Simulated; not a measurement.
# Which metal contacts 2H-WSTe? The Schottky-Mott estimate

If a metal and one layer of 2H-WSTe lined up by their vacuum levels alone, the barrier for electrons would be the work function less the affinity, and that for holes the ionisation energy less the work function. What does that give for common contact metals?

Set-up. Plane waves with PAW datasets (the program's set soft_2), PBE. Layers: cell and atoms relaxed with a dispersion term, band edges read against the vacuum level. Here the gap is 1.32 eV, the ionisation energy 4.32 eV and the affinity 3.00 eV, on the Te face, which meets the metal (the other face differs by +1.43 eV). Metals: relaxed slabs of 7 layers at the tabulated experimental lattice constant, Fermi-Dirac smearing of 0.1 eV, Ni with spin. Labels allow 0.1 eV either way.

Results:

```
   metal  work function (eV)  barrier for electrons (eV)  barrier for holes (eV)           by the rule
Sc(0001)                3.59                        0.59                    0.73               mid-gap
 Al(111)                4.03                        1.03                    0.29         favours holes
Hf(0001)                4.33                        1.33                   −0.01   at the valence edge
Ti(0001)                4.37                        1.37                   −0.05   at the valence edge
 Ag(111)                4.49                        1.49                   −0.17  no barrier for holes
 Mo(110)                4.56                        1.56                   −0.24  no barrier for holes
 Cu(111)                4.82                        1.82                   −0.50  no barrier for holes
  W(110)                4.84                        1.84                   −0.52  no barrier for holes
Ru(0001)                5.01                        2.01                   −0.69  no barrier for holes
 Ni(111)                5.06                        2.06                   −0.74  no barrier for holes
 Pd(111)                5.24                        2.24                   −0.92  no barrier for holes
 Au(111)                5.27                        2.27                   −0.95  no barrier for holes
 Pt(111)                5.71                        2.71                   −1.39  no barrier for holes
```

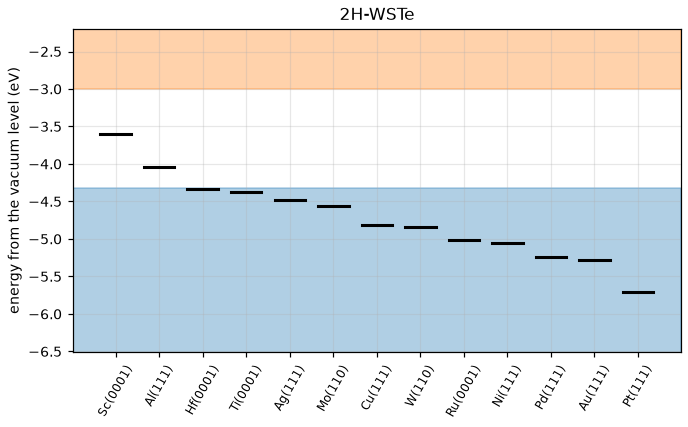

Fermi levels of the metals (black) against the layer's valence band (blue) and conduction band (orange).

**Reading.** By the rule the Fermi level lies over the conduction edge for 0, inside the gap for 2 and under the valence edge for 11 of the 13 metals. The middle of the gap lies 3.66 eV under the vacuum level: metals with a smaller work function favour electrons, those with a larger one holes. Worked for Cu(111): 4.82 − 3.00 = 1.82 eV and 4.32 − 4.82 = −0.50 eV, which add up to the gap, 1.32 eV.

**Limits.** This is the limit without any interaction. A real contact lowers the metal's work function by compressing its electron tail, moves charge and can pin the Fermi level, so barriers at bonded contacts depend far less on the metal; van der Waals contacts come nearer to the rule. The layer is built from a prototype, and its stability was not tested. PBE gaps usually lie under quasiparticle gaps, which makes the two barriers together too small, and a missing barrier can be an artefact of that. Spin-orbit coupling is left out; in such layers it splits the valence bands and can move the edges by a tenth of an eV or more. The table is a selection: not every member that was run is listed.

Measured cost of this study's runs, whether or not they are used above, on shared hosts:

| run | level | formula | atoms | k-mesh | cutoff | hardware | runs | wall time |
| --- | --- | --- | --- | --- | --- | --- | --- | --- |
| cell relaxation | PBE-D3(BJ) | TeWS | 3 | 12×12×1 | 420 eV | 2 threads of Intel Xeon Platinum 8488C (Sapphire Rapids) | 1 | 38 s |
| SCF, bands and DOS | PBE-D3(BJ) | TeWS | 3 | 18×18×1 | 420 eV | 2 threads of Intel Xeon Platinum 8488C (Sapphire Rapids) | 1 | 10 s |
| SCF and bands | PBE-D3(BJ) | TeWS | 3 | 18×18×1 | 420 eV | 2 threads of Intel Xeon Platinum 8488C (Sapphire Rapids) | 2 | 12 s each |
| SCF | PBE | Sc | 7 | 14×14×1 | 420 eV to 1350 eV | 2 threads of Intel Xeon 6975P-C (Granite Rapids) | 3 | 40 s to 3.2 min each |
| SCF | LDA | Sc | 7 | 14×14×1 | 420 eV to 1061.2 eV | 2 threads of Intel Xeon 6975P-C (Granite Rapids) | 2 | 42 s to 3.1 min each |
| SCF | PBEsol | Sc | 7 | 14×14×1 | 420 eV | 2 threads of Intel Xeon 6975P-C (Granite Rapids) | 1 | 42 s |
| SCF | RPBE | Sc | 7 | 14×14×1 | 420 eV | 2 threads of Intel Xeon 6975P-C (Granite Rapids) | 1 | 43 s |
| SCF | r2SCAN | Sc | 7 | 14×14×1 | 500 eV | 2 threads of Intel Xeon 6975P-C (Granite Rapids) | 1 | 67 s |
| relaxation of atoms | PBE | Sc | 7 | 14×14×1 | 420 eV | 2 threads of Intel Xeon 6975P-C (Granite Rapids) | 1 | 50 s |
| SCF | PBE | Al | 7 | 16×16×1 | 420 eV to 570 eV | 2 threads of Arm Neoverse V2 | 3 | 8.6 to 12 s each |
| SCF | LDA | Al | 7 | 16×16×1 | 420 eV to 598.7 eV | 2 threads of Arm Neoverse V2 | 2 | 8.1 to 12 s each |
| SCF | PBEsol | Al | 7 | 16×16×1 | 420 eV | 2 threads of Arm Neoverse V2 | 1 | 7.6 s |
| SCF | RPBE | Al | 7 | 16×16×1 | 420 eV | 2 threads of Arm Neoverse V2 | 1 | 7.6 s |
| SCF | r2SCAN | Al | 7 | 16×16×1 | 500 eV | 2 threads of Arm Neoverse V2 | 1 | 16 s |
| relaxation of atoms | PBE | Al | 7 | 16×16×1 | 420 eV | 2 threads of Arm Neoverse V2 | 1 | 13 s |
| SCF | PBE | Hf | 7 | 15×15×1 | 420 eV to 1230 eV | 4 threads of Intel Xeon 6975P-C (Granite Rapids) | 3 | 51 s to 2.9 min each |
| SCF | LDA | Hf | 7 | 15×15×1 | 420 eV to 789.1 eV | 4 threads of Intel Xeon 6975P-C (Granite Rapids) | 2 | 45 to 48 s each |
| SCF | PBEsol | Hf | 7 | 15×15×1 | 420 eV | 4 threads of Intel Xeon 6975P-C (Granite Rapids) | 1 | 49 s |
| SCF | RPBE | Hf | 7 | 15×15×1 | 420 eV | 4 threads of Intel Xeon 6975P-C (Granite Rapids) | 1 | 49 s |
| SCF | r2SCAN | Hf | 7 | 15×15×1 | 500 eV | 4 threads of Intel Xeon 6975P-C (Granite Rapids) | 1 | 85 s |
| relaxation of atoms | PBE | Hf | 7 | 15×15×1 | 420 eV | 4 threads of Intel Xeon 6975P-C (Granite Rapids) | 1 | 2.8 min |
| SCF | PBE, spin-orbit | Hf | 7 | 15×15×1 | 420 eV | 4 threads of Intel Xeon 6975P-C (Granite Rapids) | 1 | 5.3 min |
| SCF | PBE | Ti | 7 | 16×16×1 | 420 eV to 1230 eV | 2 threads of Arm Neoverse N1 | 3 | 63 s to 7.6 min each |
| SCF | LDA | Ti | 7 | 16×16×1 | 420 eV to 1142.9 eV | 2 threads of Arm Neoverse N1 | 2 | 63 s to 6.5 min each |
| SCF | PBEsol | Ti | 7 | 16×16×1 | 420 eV | 2 threads of Arm Neoverse N1 | 1 | 62 s |
| SCF | RPBE | Ti | 7 | 16×16×1 | 420 eV | 2 threads of Arm Neoverse N1 | 1 | 60 s |
| SCF | r2SCAN | Ti | 7 | 16×16×1 | 500 eV | 2 threads of Arm Neoverse N1 | 1 | 2.1 min |
| relaxation of atoms | PBE | Ti | 7 | 16×16×1 | 420 eV | 2 threads of Arm Neoverse N1 | 1 | 3.1 min |
| SCF | PBE | various | 7 | 16×16×1 to 18×18×1 | 420 eV to 1800 eV | 4 threads of Arm Neoverse N1 | 24 | 37 s to 23 min each |
| SCF | LDA | various | 7 | 16×16×1 to 18×18×1 | 420 eV to 1251.7 eV | 4 threads of Arm Neoverse N1 | 16 | 36 s to 5.9 min each |
| SCF | PBEsol | various | 7 | 16×16×1 to 18×18×1 | 420 eV | 4 threads of Arm Neoverse N1 | 8 | 37 s to 1.7 min each |
| SCF | RPBE | various | 7 | 16×16×1 to 18×18×1 | 420 eV | 4 threads of Arm Neoverse N1 | 8 | 36 s to 1.7 min each |
| SCF | r2SCAN | various | 7 | 16×16×1 to 18×18×1 | 500 eV | 4 threads of Arm Neoverse N1 | 8 | 73 s to 3.1 min each |
| relaxation of atoms | PBE | various | 7 | 16×16×1 to 18×18×1 | 420 eV | 4 threads of Arm Neoverse N1 | 8 | 82 s to 4.4 min each |
| SCF | PBE, spin-orbit | various | 7 | 16×16×1 to 17×17×1 | 420 eV | 4 threads of Arm Neoverse N1 | 7 | 4.8 to 13 min each |
| SCF | PBE, spin-polarised | Ni | 7 | 19×19×1 | 420 eV to 1400 eV | 4 threads of Arm Neoverse N1 | 2 | 2.9 to 15 min each |
| SCF | LDA, spin-polarised | Ni | 7 | 19×19×1 | 420 eV to 1333.4 eV | 4 threads of Arm Neoverse N1 | 2 | 3.7 to 14 min each |
| SCF | PBEsol, spin-polarised | Ni | 7 | 19×19×1 | 420 eV | 4 threads of Arm Neoverse N1 | 1 | 2.9 min |
| SCF | RPBE, spin-polarised | Ni | 7 | 19×19×1 | 420 eV | 4 threads of Arm Neoverse N1 | 1 | 2.8 min |
| SCF | r2SCAN, spin-polarised | Ni | 7 | 19×19×1 | 500 eV | 4 threads of Arm Neoverse N1 | 1 | 34 min |
| relaxation of atoms | PBE, spin-polarised | Ni | 7 | 19×19×1 | 420 eV | 4 threads of Arm Neoverse N1 | 1 | 4.9 min |

[Logs are printed without paths, hosts, clocks, repeated set-up lines and the standing remarks that a program may print on its own settings, such as how far it seeks lower states.]
